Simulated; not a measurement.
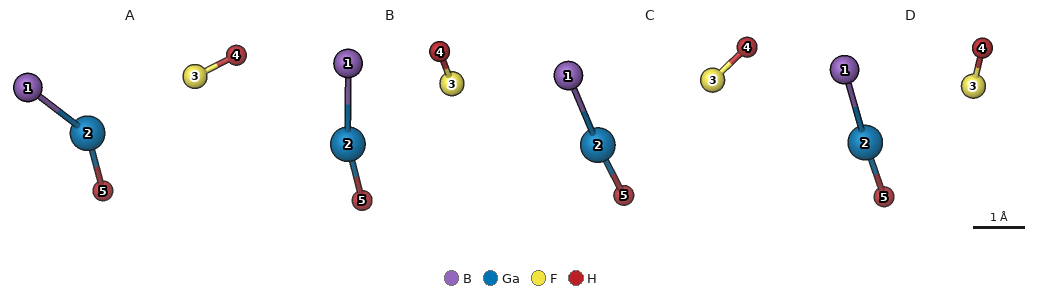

4 geometries from one relaxation of GaBH2F (multiplicity 2), in shuffled order. A ball-and-stick model, seen from a free direction.

Computed with UKS PBE0-D4/def2-TZVP. (force threshold 0.005 eV/Å; at most 200 steps)

Q: Order the frames from highest to lowest energy.

A: A, C, D, B. They are steps 0, 5, 11, 18, at +0.279 eV, +0.227 eV, +0.093 eV relative to the last. The atom that moves furthest after the best rigid fit is H4 (1.37 Å). Largest moves by element: H 1.37 Å, B 1.34 Å, Ga 0.28 Å, F 0.17 Å. Some distances before and after: B1–Ga2 2.102 → 2.044 Å, Ga2–H5 1.610 → 1.569 Å, Ga2–F3 2.451 → 2.410 Å, F3–H4 0.939 → 0.951 Å. Bond angles that change, for instance: B1–Ga2–H5 153.1° → 168.3°. After 17 accepted moves (18 points after the start) the energy has fallen by 0.279 eV. The largest force component goes from 0.89 to 0.0042 eV/Å. The line search rejected the trial step at point 8 of the run, counted from 0.

Limits of the set-up: the start holds two separate molecules, 2.5 Å apart at their closest, whose relative position is a soft coordinate.

Run time: a run of the PBE0-D4/def2-TZVP calculation behind this (5 atoms in its input) took 3.8 min of wall time on 2 threads of Arm Neoverse V1. The command was `dft run in.yaml --threads 2 --pin off --events-out ev --progress --plain --max-ram 4352MiB`. The host was shared, and the program was a development build.
